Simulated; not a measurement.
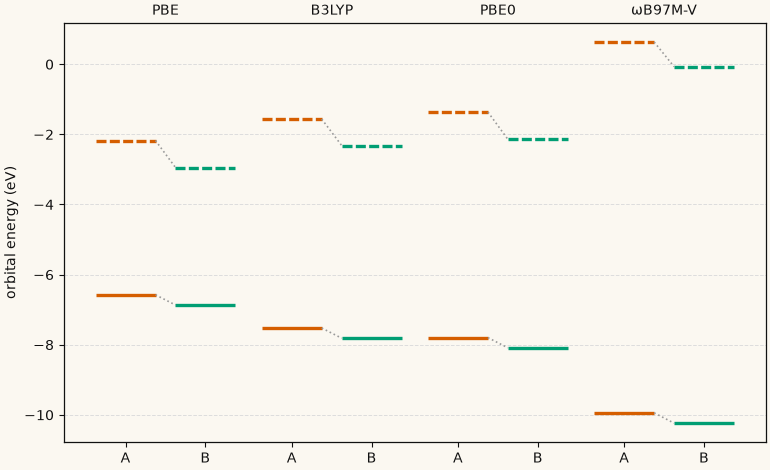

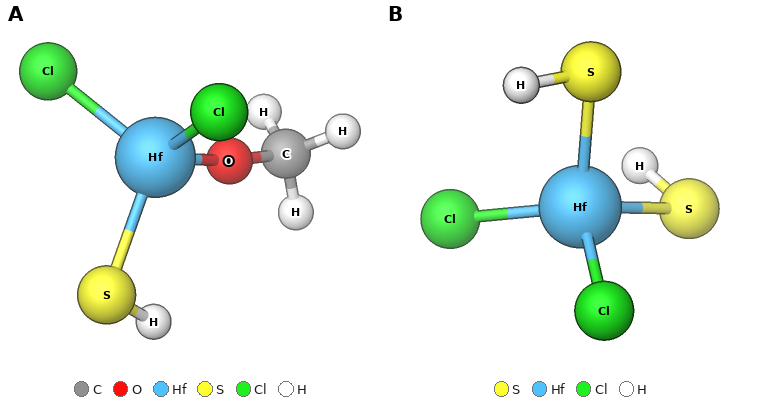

One change: A, CH₄Cl₂HfOS (SMILES C[O][Hf]([SH])([Cl])[Cl]), becomes B, HfH₂S₂Cl₂ (SMILES [SH][Hf]([SH])([Cl])[Cl]). CH₃O (bound through O) on Hf is replaced by SH. HOMO (solid) and LUMO (dashed) computed in def2-TZVPP at PBE0-D4/def2-TZVP geometries, both minima by their frequencies, gas phase. Empty levels above zero depend strongly on the basis.

### What does the change do to HOMO and LUMO?

PBE: the HOMO falls by 0.29 eV, the LUMO falls by 0.77 eV, and the separation goes from 4.40 to 3.92 eV. B3LYP: the HOMO falls by 0.29 eV, the LUMO falls by 0.76 eV, and the separation goes from 5.96 to 5.50 eV. PBE0: the HOMO falls by 0.29 eV, the LUMO falls by 0.78 eV, and the separation goes from 6.43 to 5.95 eV. ωB97M-V: the HOMO falls by 0.29 eV, the LUMO falls by 0.70 eV, and the separation goes from 10.58 to 10.17 eV.

### Do the functionals agree on the effect?

They agree on the direction for both levels; the HOMO shift lies between −0.29 and −0.29 eV and the LUMO shift between −0.78 and −0.70 eV, while the separations themselves differ by up to 6.2 eV between functionals.

Caveats: core potentials past krypton; spin-orbit coupling is left out, and with Hf it can shift these values; one conformer of each flexible molecule.
